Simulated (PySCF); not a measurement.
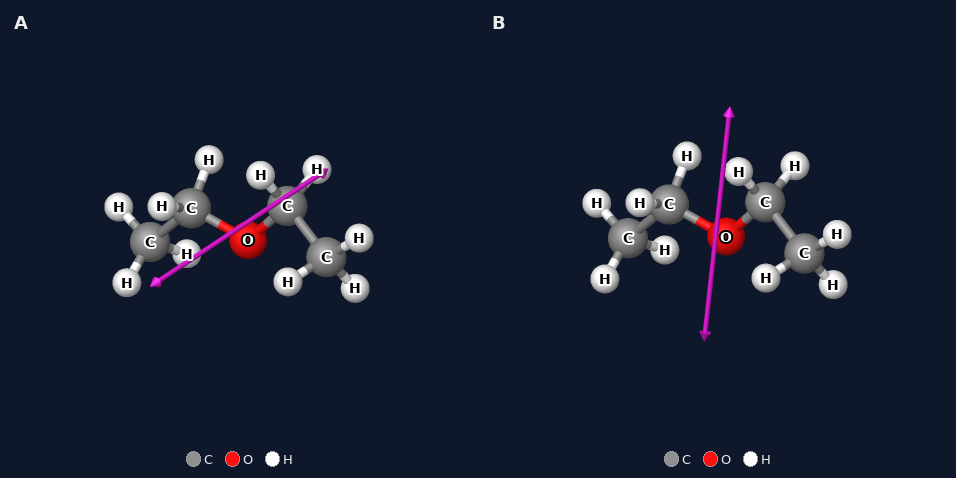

The double arrows show the directions of two transition dipoles from the ground state (lengths mean nothing). Geometry: a frame of a GFN2-xTB molecular-dynamics simulation, not a minimum. Properties computed with TDDFT PBE0/def2-SVPD, vertical, gas phase, core orbitals frozen in the response (PySCF 2.14.0).

**One belongs to singlet state 1 and one to singlet state 4. Which is which?**

A: state 1, 6.74 eV (184 nm), oscillator strength 0.027, mainly HOMO → LUMO (weight 0.97).
B: state 4, 7.90 eV (157 nm), oscillator strength 0.042, mainly HOMO → LUMO+3 (weight 0.97).

Time and hardware: the TDDFT PBE0/def2-SVPD run behind this (15 atoms in its input) took 40 s (wall time) on one thread (processor not recorded).
